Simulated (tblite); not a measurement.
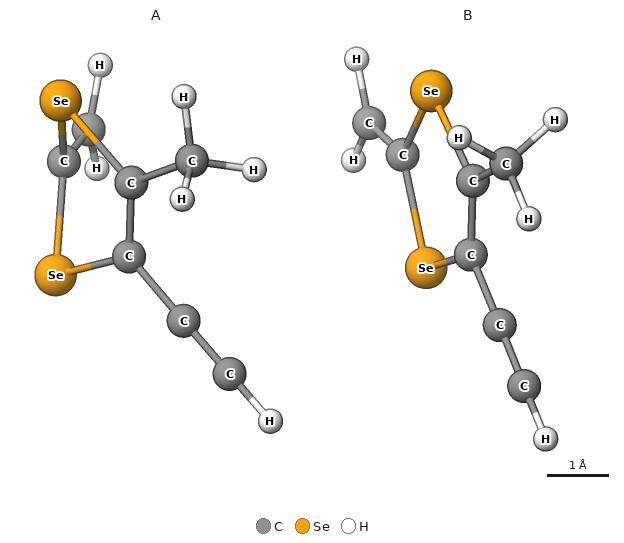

Two geometries of C₇H₆Se₂, drawn at one scale. One is the start of a relaxation, the other its converged end. Style: ball-and-stick. Shown from a free direction.

Theory: GFN2-xTB geometry optimisation, gas phase in tblite. 

Which one is relaxed?

Structure B is the relaxed one. After 121 geometry steps the energy has fallen by 44.9 kJ/mol. The largest moves after the best rigid fit, 1.05 Å, are those of Se and H atoms. By element the largest moves are Se 1.05 Å, H 1.05 Å, C 0.58 Å. Some distances before and after: C–C 1.448 → 1.405 Å, C–H 1.112 → 1.088 Å, C–H 1.071 → 1.049 Å, C–Se 1.921 → 1.903 Å. Among the angles between lasting bonds that change: C–Se–C 85.4° → 94.0°, C–Se–C 84.7° → 93.1°, H–C–H 120.0° → 117.1°. Among other motions, torsion angles change about C–C by about 60°, C–Se by about 50°, C–Se by about 50°.

Timing: the GFN2-xTB geometry optimisation behind this (15 atoms in its input) took 0.83 s of wall time on one thread of Arm Neoverse V2, with a peak memory of 0.18 GiB. The host was shared with other jobs, which can slow a run.
